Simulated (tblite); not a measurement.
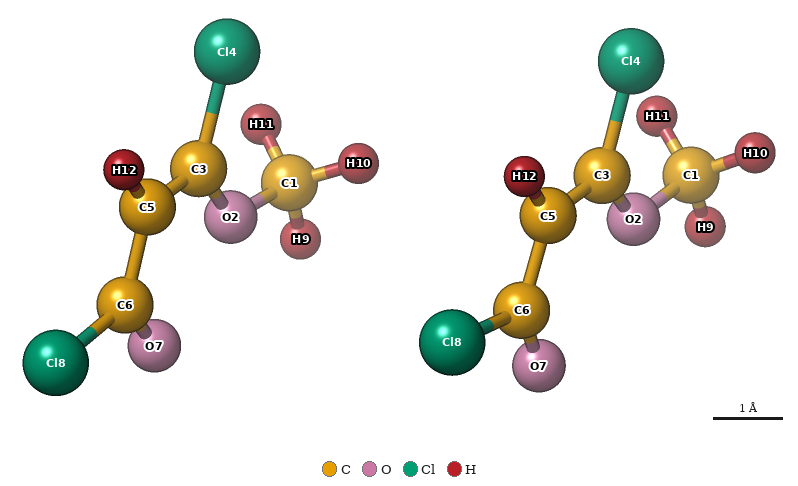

Two geometries of C4H4Cl2O2, drawn at one scale. One is the start of a relaxation, the other its converged end. The picture is a ball-and-stick view, seen from a free direction.

The calculation used tblite 0.8.0, GFN2-xTB geometry optimisation, gas phase. 

Which geometry has the lower energy?

Answer. The right one is the relaxed one. The atom that moves furthest after the best rigid fit is O7 (0.40 Å). Largest moves by element: O 0.40 Å, Cl 0.35 Å, H 0.20 Å, C 0.16 Å. Some distances before and after: O2–C3 1.397 → 1.310 Å, C6–O7 1.251 → 1.189 Å, C3–Cl4 1.772 → 1.729 Å, C1–H9 1.128 → 1.088 Å. Among the angles between lasting bonds that change: C5–C6–O7 119.3° → 130.2°, C5–C6–Cl8 119.6° → 110.5°, H9–C1–H11 104.5° → 110.0°. Over 47 geometry steps the energy falls by 16.1 kcal/mol.
